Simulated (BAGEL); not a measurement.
**doublet [C4H4N2]+ at 3 levels**

Aim: a comparison of 3 runs (UHF/STO-3G, UHF/3-21G, ROHF/cc-pVDZ) of doublet [C4H4N2]+. 

Program for the calculation: BAGEL 1.2.2.

5 further runs of the same task are left out: 5 that didn't finish.

### 1 The system as given

[C4H4N2]+ has 10 atoms, charge +1, and is taken as a doublet. As SMILES of the parent species, `N#CCCC#N`. Geometry: relaxed at PBE0-D4/def2-TZVP. This is one conformer, not always the lowest. That shape belongs to the parent species and isn't relaxed for this state.

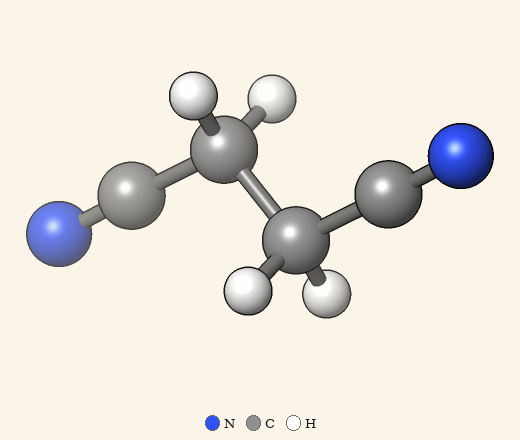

Viewed from a chosen angle; nitrogen blue, carbon grey, hydrogen white.

### 2 The energy at UHF/STO-3G (density fitting with cc-pvqz-jkfit) (run 1)

calc.json reads:

```json
{ "bagel": [

{
  "title": "molecule",
  "basis": "sto-3g",
  "df_basis": "cc-pvqz-jkfit",
  "angstrom": true,
  "geometry": [
    { "atom": "N", "xyz": [   -1.530220,   -2.083450,    1.441060 ] },
    { "atom": "C", "xyz": [   -1.167830,   -1.107160,    0.955810 ] },
    { "atom": "C", "xyz": [   -0.682880,    0.112330,    0.332450 ] },
    { "atom": "C", "xyz": [    0.682730,   -0.112390,   -0.332700 ] },
    { "atom": "C", "xyz": [    1.168020,    1.107250,   -0.955510 ] },
    { "atom": "N", "xyz": [    1.530730,    2.083680,   -1.440240 ] },
    { "atom": "H", "xyz": [   -1.413810,    0.447600,   -0.407180 ] },
    { "atom": "H", "xyz": [   -0.610070,    0.894280,    1.092030 ] },
    { "atom": "H", "xyz": [    0.609820,   -0.894040,   -1.092580 ] },
    { "atom": "H", "xyz": [    1.413520,   -0.448100,    0.406870 ] }
  ]
},
{ "title": "uhf", "charge": 1, "nopen": 1 },
{ "title": "print", "file": "orbitals.molden", "orbitals": true }

]}
```

On the command line:

```
$ BAGEL_NUM_THREADS=1 BAGEL calc.json > calc.out
```

The program printed:

```text
* using 1 threads per process

  ===============================================================
  ===============================================================

  *** Geometry ***

  { "atom" : "N", "xyz" : [     -2.891697,     -3.937150,      2.723209 ] },
  { "atom" : "C", "xyz" : [     -2.206879,     -2.092229,      1.806219 ] },
  { "atom" : "C", "xyz" : [     -1.290456,      0.212273,      0.628239 ] },
  { "atom" : "C", "xyz" : [      1.290173,     -0.212386,     -0.628712 ] },
  { "atom" : "C", "xyz" : [      2.207238,      2.092399,     -1.805652 ] },
  { "atom" : "N", "xyz" : [      2.892660,      3.937585,     -2.721659 ] },
  { "atom" : "H", "xyz" : [     -2.671714,      0.845841,     -0.769459 ] },
  { "atom" : "H", "xyz" : [     -1.152865,      1.689944,      2.063638 ] },
  { "atom" : "H", "xyz" : [      1.152393,     -1.689491,     -2.064677 ] },
  { "atom" : "H", "xyz" : [      2.671166,     -0.846786,      0.768873 ] },

  Number of auxiliary basis functions:      840

  Since a DF basis is specified, we compute 2- and 3-index integrals:
    o Being stored without compression. Storage requirement is 0.008 GB

  Number of basis functions:       34
  Number of electrons      :       42

    * METHOD: MOLECULE                             0.50

  *** Open-shell HF ***

  === Nuclear Repulsion ===
   179.9702766298

      * DIIS with orbital gradients will be used.

  === UHF iteration (sto-3g) ===
      0       -258.72048872          0.06032912           0.06
      1       -258.81148960          0.05185846           0.06
      2       -258.85954945          0.04541729           0.06
      3       -258.99270192          0.00151357           0.06
      4       -258.99435106          0.00067237           0.06
      5       -258.99492778          0.00043008           0.06
      6       -258.99548809          0.00031980           0.06
      7       -258.99585919          0.00023789           0.06
      8       -258.99639053          0.00012190           0.06
      9       -258.99660415          0.00007733           0.06
     10       -258.99671077          0.00004668           0.06
     11       -258.99684476          0.00002564           0.06
     12       -258.99692483          0.00001603           0.06
     13       -258.99696684          0.00001113           0.06
     14       -258.99698362          0.00000958           0.06
     15       -258.99699612          0.00000818           0.06
[... 26 lines of this table left out ...]
     42       -258.99700014          0.00000005           0.06
     43       -258.99700014          0.00000005           0.06
     44       -258.99700014          0.00000005           0.06
     45       -258.99700014          0.00000005           0.06
     46       -258.99700014          0.00000004           0.06
     47       -258.99700014          0.00000003           0.06
     48       -258.99700014          0.00000002           0.06
     49       -258.99700014          0.00000001           0.06
    * SCF iteration converged.

    * S^2 (UHF) is 0.9274

    * Permanent dipole moment:
           (    0.000267,     0.000122,     0.000390) a.u.

    * METHOD: UHF                                  3.23

    * METHOD: PRINT                                0.00

  ===============================================================
```

Wall time 3.9 s (1 thread of Intel Xeon 6975P-C (Granite Rapids), shared host); peak memory 0.094 GiB.

### 3 A single-point energy at UHF/3-21G (density fitting with cc-pvqz-jkfit) (run 2)

hf.json reads:

```json
{ "bagel": [

{
  "title": "molecule",
  "basis": "3-21g",
  "df_basis": "cc-pvqz-jkfit",
  "angstrom": "true",
  "geometry": [
    { "atom": "N", "xyz": [   -1.530220,   -2.083450,    1.441060 ] },
    { "atom": "C", "xyz": [   -1.167830,   -1.107160,    0.955810 ] },
    { "atom": "C", "xyz": [   -0.682880,    0.112330,    0.332450 ] },
    { "atom": "C", "xyz": [    0.682730,   -0.112390,   -0.332700 ] },
    { "atom": "C", "xyz": [    1.168020,    1.107250,   -0.955510 ] },
    { "atom": "N", "xyz": [    1.530730,    2.083680,   -1.440240 ] },
    { "atom": "H", "xyz": [   -1.413810,    0.447600,   -0.407180 ] },
    { "atom": "H", "xyz": [   -0.610070,    0.894280,    1.092030 ] },
    { "atom": "H", "xyz": [    0.609820,   -0.894040,   -1.092580 ] },
    { "atom": "H", "xyz": [    1.413520,   -0.448100,    0.406870 ] }
  ]
},
{ "title": "uhf", "charge": 1, "nopen": 1 },
{ "title": "print", "file": "orbitals.molden", "orbitals": "true" }

]}
```

On the command line:

```
$ BAGEL_NUM_THREADS=1 BAGEL hf.json > hf.out
```

The program printed:

```text
* using 1 threads per process

  ===============================================================
  ===============================================================

  *** Geometry ***

  { "atom" : "N", "xyz" : [     -2.891697,     -3.937150,      2.723209 ] },
  { "atom" : "C", "xyz" : [     -2.206879,     -2.092229,      1.806219 ] },
  { "atom" : "C", "xyz" : [     -1.290456,      0.212273,      0.628239 ] },
  { "atom" : "C", "xyz" : [      1.290173,     -0.212386,     -0.628712 ] },
  { "atom" : "C", "xyz" : [      2.207238,      2.092399,     -1.805652 ] },
  { "atom" : "N", "xyz" : [      2.892660,      3.937585,     -2.721659 ] },
  { "atom" : "H", "xyz" : [     -2.671714,      0.845841,     -0.769459 ] },
  { "atom" : "H", "xyz" : [     -1.152865,      1.689944,      2.063638 ] },
  { "atom" : "H", "xyz" : [      1.152393,     -1.689491,     -2.064677 ] },
  { "atom" : "H", "xyz" : [      2.671166,     -0.846786,      0.768873 ] },

  Number of auxiliary basis functions:      840

  Since a DF basis is specified, we compute 2- and 3-index integrals:
    o Being stored without compression. Storage requirement is 0.026 GB

  Number of basis functions:       62
  Number of electrons      :       42

    * METHOD: MOLECULE                             0.54

  *** Open-shell HF ***

  === Nuclear Repulsion ===
   179.9702766298

      * DIIS with orbital gradients will be used.

  === UHF iteration (3-21g) ===
      0       -260.45428313          0.05693528           0.14
      1       -260.52901201          0.05749175           0.14
      2       -260.52948629          0.05864548           0.14
      3       -260.76018360          0.00255725           0.14
      4       -260.76340179          0.00139385           0.14
      5       -260.76482097          0.00085735           0.14
      6       -260.76595848          0.00045117           0.14
      7       -260.76627130          0.00020007           0.14
      8       -260.76637163          0.00013344           0.14
      9       -260.76646317          0.00006638           0.14
     10       -260.76653063          0.00004196           0.13
     11       -260.76656242          0.00003610           0.13
     12       -260.76658879          0.00003830           0.14
     13       -260.76658131          0.00003594           0.13
     14       -260.76660254          0.00002832           0.13
     15       -260.76666115          0.00001510           0.13
[... 57 lines of this table left out ...]
     73       -260.76667421          0.00000005           0.13
     74       -260.76667421          0.00000004           0.13
     75       -260.76667421          0.00000004           0.13
     76       -260.76667421          0.00000005           0.13
     77       -260.76667421          0.00000004           0.13
     78       -260.76667421          0.00000002           0.13
     79       -260.76667421          0.00000001           0.13
     80       -260.76667421          0.00000001           0.13
    * SCF iteration converged.

    * S^2 (UHF) is 0.8343

    * Permanent dipole moment:
           (    0.000331,     0.000148,     0.000506) a.u.

    * METHOD: UHF                                 10.84

    * METHOD: PRINT                                0.00

  ===============================================================
```

It took 12 s on 1 thread of Intel Xeon 6975P-C (Granite Rapids), shared host; peak memory 0.14 GiB.

### 4 The energy at ROHF/cc-pVDZ (density fitting with cc-pvqz-jkfit) (run 3)

input.json reads:

```json
{ "bagel" : [

{
  "title" : "molecule",
  "basis" : "cc-pvdz.json",
  "df_basis" : "cc-pvqz-jkfit",
  "angstrom" : true,
  "geometry" : [
    { "atom" : "N", "xyz" : [      -1.530220,      -2.083450,       1.441060 ] },
    { "atom" : "C", "xyz" : [      -1.167830,      -1.107160,       0.955810 ] },
    { "atom" : "C", "xyz" : [      -0.682880,       0.112330,       0.332450 ] },
    { "atom" : "C", "xyz" : [       0.682730,      -0.112390,      -0.332700 ] },
    { "atom" : "C", "xyz" : [       1.168020,       1.107250,      -0.955510 ] },
    { "atom" : "N", "xyz" : [       1.530730,       2.083680,      -1.440240 ] },
    { "atom" : "H", "xyz" : [      -1.413810,       0.447600,      -0.407180 ] },
    { "atom" : "H", "xyz" : [      -0.610070,       0.894280,       1.092030 ] },
    { "atom" : "H", "xyz" : [       0.609820,      -0.894040,      -1.092580 ] },
    { "atom" : "H", "xyz" : [       1.413520,      -0.448100,       0.406870 ] }
  ]
},

{ "title" : "rohf", "charge" : 1, "nopen" : 1 },

{ "title" : "print", "file" : "orbitals.molden", "orbitals" : true }

]}
```

The basis set cc-pVDZ is read from a file made from the Basis Set Exchange's data (not shown).

On the command line:

```
$ BAGEL_NUM_THREADS=1 BAGEL input.json > input.out
```

The program printed:

```text
* using 1 threads per process

  ===============================================================
  ===============================================================

  *** Geometry ***

  { "atom" : "N", "xyz" : [     -2.891697,     -3.937150,      2.723209 ] },
  { "atom" : "C", "xyz" : [     -2.206879,     -2.092229,      1.806219 ] },
  { "atom" : "C", "xyz" : [     -1.290456,      0.212273,      0.628239 ] },
  { "atom" : "C", "xyz" : [      1.290173,     -0.212386,     -0.628712 ] },
  { "atom" : "C", "xyz" : [      2.207238,      2.092399,     -1.805652 ] },
  { "atom" : "N", "xyz" : [      2.892660,      3.937585,     -2.721659 ] },
  { "atom" : "H", "xyz" : [     -2.671714,      0.845841,     -0.769459 ] },
  { "atom" : "H", "xyz" : [     -1.152865,      1.689944,      2.063638 ] },
  { "atom" : "H", "xyz" : [      1.152393,     -1.689491,     -2.064677 ] },
  { "atom" : "H", "xyz" : [      2.671166,     -0.846786,      0.768873 ] },

  Number of auxiliary basis functions:      840

  Since a DF basis is specified, we compute 2- and 3-index integrals:
    o Being stored without compression. Storage requirement is 0.073 GB

  Number of basis functions:      104
  Number of electrons      :       42

    * METHOD: MOLECULE                             0.63

  *** Open-shell HF ***

  === Nuclear Repulsion ===
   179.9702766298

      * DIIS with orbital gradients will be used.

  === ROHF iteration (cc-pvdz.json) ===
      0       -261.89828621          0.03447250           0.25
      1       -261.99441191          0.03653694           0.25
      2       -261.99954021          0.03383873           0.25
      3       -262.24332148          0.00309066           0.25
      4       -262.24799647          0.00119390           0.25
      5       -262.25037566          0.00073687           0.25
      6       -262.25140557          0.00025365           0.25
      7       -262.25151209          0.00011306           0.25
      8       -262.25152113          0.00005441           0.25
      9       -262.25152775          0.00003630           0.25
     10       -262.25153300          0.00002450           0.25
     11       -262.25153510          0.00003285           0.25
     12       -262.25153529          0.00001664           0.25
     13       -262.25153451          0.00000976           0.25
     14       -262.25153483          0.00000737           0.25
     15       -262.25153534          0.00000232           0.25
[... 40 lines of this table left out ...]
     56       -262.25153543          0.00000002           0.25
     57       -262.25153543          0.00000001           0.26
     58       -262.25153543          0.00000001           0.26
     59       -262.25153543          0.00000002           0.26
     60       -262.25153543          0.00000001           0.25
     61       -262.25153543          0.00000001           0.25
     62       -262.25153543          0.00000001           0.25
     63       -262.25153543          0.00000001           0.26
    * SCF iteration converged.

    * S^2 (ROHF) is 0.7500

    * Permanent dipole moment:
           (    0.000304,     0.000133,     0.000473) a.u.

    * METHOD: ROHF                                16.39

    * METHOD: PRINT                                0.01

  ===============================================================
```

Wall time 17 s (1 thread of Intel Xeon 6975P-C (Granite Rapids), shared host); peak memory 0.23 GiB.

### 5 The series

| run | level | energy (Eh) | ⟨S²⟩ | wall time |
| --- | --- | --- | --- | --- |
| 1 | UHF/STO-3G (density fitting with cc-pvqz-jkfit) | -258.997000 | 0.927 | 3.9 s |
| 2 | UHF/3-21G (density fitting with cc-pvqz-jkfit) | -260.766674 | 0.834 | 12 s |
| 3 | ROHF/cc-pVDZ (density fitting with cc-pvqz-jkfit) | -262.251535 | 0.750 | 17 s |

### 6 Outcome

```
           quantity          value
run 3: total energy  -262.25154 Eh
        run 3: ⟨S²⟩          0.750
```

In run 1 the basis is minimal, so the values are rough. Spin contamination of the reference: run 1 ⟨S²⟩ = 0.93. All runs together took 33 s, the longest 17 s.
